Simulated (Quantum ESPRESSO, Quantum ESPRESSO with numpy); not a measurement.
# AlN: Seebeck coefficient, 600 K against p-type doping, fitted and tested on a withheld row

The structure was built from a prototype and need not be the compound's stable phase.

System: AlN, 1 Al and 1 N in the cell, space group F-43m. Cell as run: a = 3.097, b = 3.097, c = 3.097 Å, angles 60.0, 60.0, 60.0°, 2 atoms. From the study “Carriers in AlN”.

Method: DFT PBEsol, scalar-relativistic, plane waves, GBRV ultrasoft pseudopotentials (Quantum ESPRESSO 7.5). Settings shared by all rows: cutoff 45 Ry. Semilocal functionals usually give gaps that are too small, and light masses that are too light along with them. Without spin–orbit coupling the valence top is threefold; the coupling would split off one band and change the heavy-hole masses.

Mean of the diagonal.

Results; the value marked ? is withheld:

| p-type doping (cm⁻³) | Seebeck coefficient, 600 K (μV/K) |
| --- | --- |
| 1.000e17 | 1006.0 |
| 1.000e18 | 807.6 |
| 3.000e18 | 712.9 |
| 1.000e19 | 609.2 |
| 3.000e19 | 514.7 |
| 1.000e20 | 411.4 |
| 3.000e20 | ? |
| 1.000e21 | 219.3 |

**Question.** Choose a law, fit it, and give the withheld Seebeck coefficient, 600 K (p-type doping = 3.000e20 cm⁻³).

**Law.** For a non-degenerate semiconductor the Seebeck coefficient moves by (k/e) ln 10 = 198 μV/K for each decade of carriers, a straight line in log10 n. Only rows with |S| over 200 μV/K (a picked bound, near the onset of degeneracy) and past any maximum of |S| are used. In symbols, S = c0 + c1 log10 n, with Seebeck coefficient, 600 K in μV/K.

**Fit.** Least squares on 7 rows: the means are 18.9934 for log10 n and 611.586 for the value; the sums about the means are Sxx = 10.5008 and Sxy = -2068.8. So c1 = Sxy/Sxx = -197.015 and c0 = 611.586 − c1 × 18.9934 = 4353.57.

| p-type doping (cm⁻³) | log10 n | computed | fit | computed − fit |
| --- | --- | --- | --- | --- |
| 1.000e17 | 17 | 1006.0 | 1004.32 | 1.68 |
| 1.000e18 | 18 | 807.6 | 807.30 | 0.30 |
| 3.000e18 | 18.477 | 712.9 | 713.32 | -0.42 |
| 1.000e19 | 19 | 609.2 | 610.28 | -1.08 |
| 3.000e19 | 19.477 | 514.7 | 516.31 | -1.61 |
| 1.000e20 | 20 | 411.4 | 413.27 | -1.87 |
| 1.000e21 | 21 | 219.3 | 216.26 | 3.04 |

The slope is -197 μV/K a decade, 99 % of the non-degenerate 198.

**Prediction.** At p-type doping = 3.000e20 cm⁻³, log10 n = 20.477, so the law predicts 319.29 μV/K. The computed value is 318.2 μV/K, 1.09 below the prediction (0.3 % of it). The row lies between fitted rows, so this is an interpolation. The miss is smaller than the rms residual of the fit, 1.68.

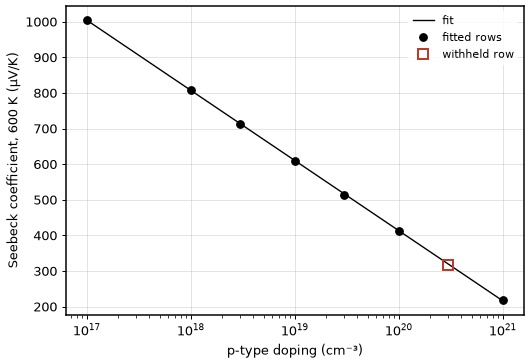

The rows, the fitted law and the withheld row.

Wall times in the study that this comes from, which may hold more runs than are used here (Quantum ESPRESSO's pw.x, PBEsol, AlN, 2 atoms, cutoff 45 Ry), all on 4 MPI ranks of Arm Neoverse V1, shared host:

| run | k-mesh | dense mesh | runs | wall time |
| --- | --- | --- | --- | --- |
| SCF | 8×8×8 | – | 2 | 1.5 to 2 s each |
| cell relaxation | 8×8×8 | – | 1 | 3.3 s |
| states at fixed density | 18×18×18 | 18×18×18 | 1 | 4.1 s |
| bands at fixed density | – | – | 2 | 1.7 to 4.4 s each |

Each time is that of one step. Some steps read the files of earlier runs, which need not all be listed here.

[Hosts, paths, dates, database ids (printed as entryN), source tags and the programs' standing remarks are cut or masked in the printed files.]
